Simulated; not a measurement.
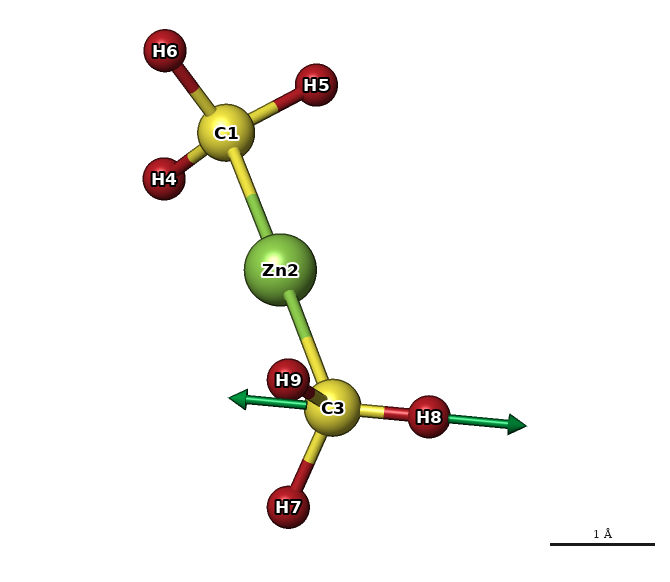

Arrows show the forces on the atoms, 0.1 Å of arrow for 1 eV/Å; forces under a tenth of the largest aren't drawn. Level of theory: PBE0-D4/def2-TZVP.

### Which bond do the forces act along most?

C3–H8, now 0.943 Å: the forces push its atoms apart, so a first step downhill lengthens it.

List the force components in the frame of the picture (x right, y up, z towards the viewer), in eV/Å.

```tsv
atom	Fx	Fy	Fz
C1	0.00	0.00	0.00
Zn2	0.00	0.00	0.00
C3	−7.67	0.73	−0.72
H4	0.00	0.00	0.00
H5	0.00	0.00	0.00
H6	0.00	0.00	0.00
H7	0.00	0.00	0.00
H8	7.68	−0.73	0.72
H9	0.00	0.00	0.00
```

The run behind this (9 atoms in its input) took 3 s on 8 threads (processor not recorded). The program was a development build.
